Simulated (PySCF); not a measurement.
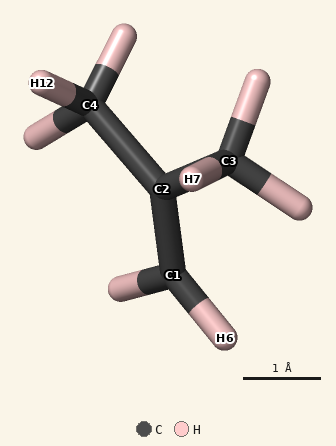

Fig. 1: The input geometry (stick view, seen at an oblique angle; atoms are numbered from 1 in the order of the input).

# Spin–spin coupling calculation of C$_{4}$H$_{8}$

- system: C$_{4}$H$_{8}$ (1-Propene, 2-methyl-)
- method: B3LYP/pcseg-1 H:pcJ-1 indirect spin-spin coupling, non-relativistic, gas phase (PySCF 2.14.0)

The geometry comes from this level: GFN2-xTB, MD frame at 6000 fs, 220 K.

Input
```
{"job": {"kind": "j", "xc": "B3LYP", "basis": {"default": "pcseg-1", "H": "pcJ-1"}, "nuclei": ["H"]}, "charge": 0, "multiplicity": 1}
C     -0.724456     1.573181     0.434425
C     -1.472775     1.174470    -0.553364
C     -1.672089    -0.254344    -0.853632
C     -2.312329     2.046562    -1.429336
H     -0.641269     2.646657     0.579899
H     -0.111774     1.002228     1.108599
H     -0.982439    -0.619769    -1.689329
H     -2.713750    -0.544727    -1.043052
H     -1.400110    -0.843687     0.047663
H     -3.352894     1.925593    -1.322328
H     -2.002074     3.104972    -1.211520
H     -2.113505     1.890165    -2.480760
```

The first line tells a small driver script what to run in PySCF; the rest is the geometry in Å.

Machine: 1 CPU thread, shared host.

Launched with:
```bash
OMP_NUM_THREADS=1 python <driver script> task.json out
```

What the program printed
```
coarse grid: 9304 points
cycle   1  E = -157.1207598074  dE =  2.596e-01  |g| = 4.057e-01  |ddm| = 2.833e+00
cycle   2  E = -157.1072941664  dE =  1.347e-02  |g| = 4.630e-01  |ddm| = 8.961e-01
cycle   3  E = -157.1675197812  dE = -6.023e-02  |g| = 2.247e-02  |ddm| = 5.070e-01
cycle   4  E = -157.1675138858  dE =  5.895e-06  |g| = 2.294e-02  |ddm| = 4.414e-02
cycle   5  E = -157.1676421736  dE = -1.283e-04  |g| = 4.517e-03  |ddm| = 2.372e-02
cycle   6  E = -157.1676473180  dE = -5.144e-06  |g| = 1.181e-03  |ddm| = 5.319e-03
final grid: 87808 points
cycle   7  E = -157.2006622823  dE = -2.687e-05  |g| = 5.175e-03  |ddm| = 2.044e-02
cycle   8  E = -157.2006596585  dE =  2.624e-06  |g| = 6.006e-03  |ddm| = 1.174e-02
cycle   9  E = -157.2006697558  dE = -1.010e-05  |g| = 2.332e-04  |ddm| = 6.595e-03
cycle  10  E = -157.2006697577  dE = -1.937e-09  |g| = 2.183e-04  |ddm| = 4.351e-04
cycle  11  E = -157.2006697695  dE = -1.178e-08  |g| = 3.914e-05  |ddm| = 2.172e-04
cycle  12  E = -157.2006697699  dE = -3.832e-10  |g| = 9.621e-06  |ddm| = 4.532e-05
```

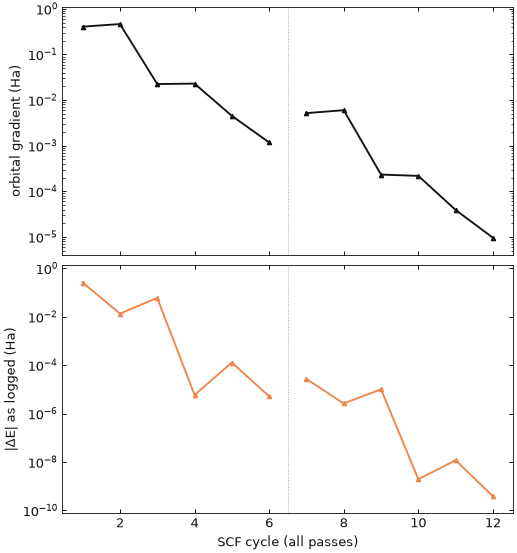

Fig. 2: Convergence of the self-consistent field: orbital gradient and size of the energy change against the SCF cycle. The dotted line marks the change from a coarse to the final integration grid. The first 6 cycles use a coarse grid, the final grid takes over at cycle 7, and the field converges after 12 cycles in all.

```
converged SCF energy = -157.2006697699

Indirect spin-spin couplings (Hz)
  i      j    bonds     total        FC       PSO       DSO        SD
  4 H    5 H    2     -4.034    -3.461     2.660    -3.233         -
  4 H    6 H    4     -3.842    -3.214     1.100    -1.728         -
  4 H    7 H    4     -0.273     0.399     1.216    -1.888         -
  4 H    8 H    4     -0.492     0.227     1.114    -1.833         -
  4 H    9 H    4     -2.676    -2.210     0.759    -1.226         -
  4 H   11 H    4     -2.622    -2.129     0.866    -1.359         -
  5 H    6 H    4     -3.743    -3.430     0.507    -0.820         -
  5 H    7 H    4     -1.522    -0.936     1.030    -1.616         -
  5 H    8 H    4     -0.462    -0.763    -0.779     1.079         -
  5 H    9 H    4     -3.058    -2.370     1.173    -1.862         -
  5 H   10 H    4     -0.475     0.199     1.045    -1.720         -
  5 H   11 H    4     -1.935    -1.258     1.187    -1.865         -
  6 H    7 H    2    -14.149   -13.647     2.140    -2.642         -
  6 H    8 H    2    -18.449   -18.107     1.822    -2.165         -
  6 H    9 H    4     -2.731    -2.320     0.939    -1.350         -
  6 H   10 H    4     -0.998    -0.526     1.033    -1.505         -
  6 H   11 H    4     -2.256    -2.367    -0.273     0.384         -
  7 H    8 H    2    -17.298   -16.985     1.781    -2.093         -
  7 H    9 H    4     -0.599    -0.930    -0.683     1.014         -
  7 H   10 H    4      0.684     1.209     1.198    -1.723         -
  7 H   11 H    4     -0.979    -0.944     0.158    -0.192         -
  8 H    9 H    4     -1.162    -0.713     0.931    -1.380         -
  8 H   10 H    4      2.768     3.348     1.257    -1.836         -
  8 H   11 H    4     -0.350     0.226     1.251    -1.827         -
  9 H   10 H    2    -12.349   -11.726     2.297    -2.920         -
  9 H   11 H    2    -20.603   -20.248     2.279    -2.633         -
 10 H   11 H    2    -16.097   -15.703     1.941    -2.335         -
```

Results in brief

| quantity | value |
| --- | --- |
| outcome | converged |
| total energy | −157.200670 hartree |
| HOMO | −6.95 eV |
| LUMO | 0.40 eV |
| dipole moment | 0.47 D |
| wall time | 6.3 s |
| peak memory | 0.66 GiB |

Hardware: one thread of Arm Neoverse V1. The machine was shared with other jobs.
